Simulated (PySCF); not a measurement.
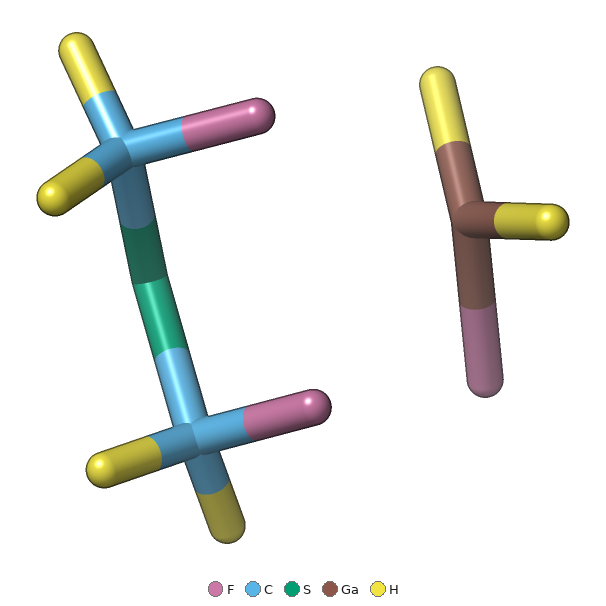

The computed structure is the end point of a GFN2-xTB optimisation. No frequency run is at hand to confirm it as a minimum. Properties computed with CAM-B3LYP/def2-SVPD, gas phase (PySCF 2.14.0). Excitations: vertical, linear response.

What does the calculation give?

The species is C2H6F3GaS.
- dipole moment: 5.52 D
- HOMO energy (Kohn–Sham orbital): −9.09 eV
- LUMO energy (Kohn–Sham orbital): 0.54 eV
- HOMO–LUMO gap: 9.64 eV
- mean static polarisability: 76.1 bohr³
- lowest vertical singlet excitation: 6.17 eV
- its oscillator strength: 0.002
- brightest of the 8 lowest singlets: 7.35 eV
- its oscillator strength: 0.12

The geometry is semi-empirical. Around Ga such bond lengths and angles can be off by a tenth of an ångström or more and by several degrees, and values that hang on the shape move with them.

Cost: the TDDFT CAM-B3LYP/def2-SVPD run behind this (13 atoms in its input) needed 1.9 min (wall time) on one thread of Arm Neoverse N1, with a peak memory of 0.99 GiB. The host was shared, so the time is rough.
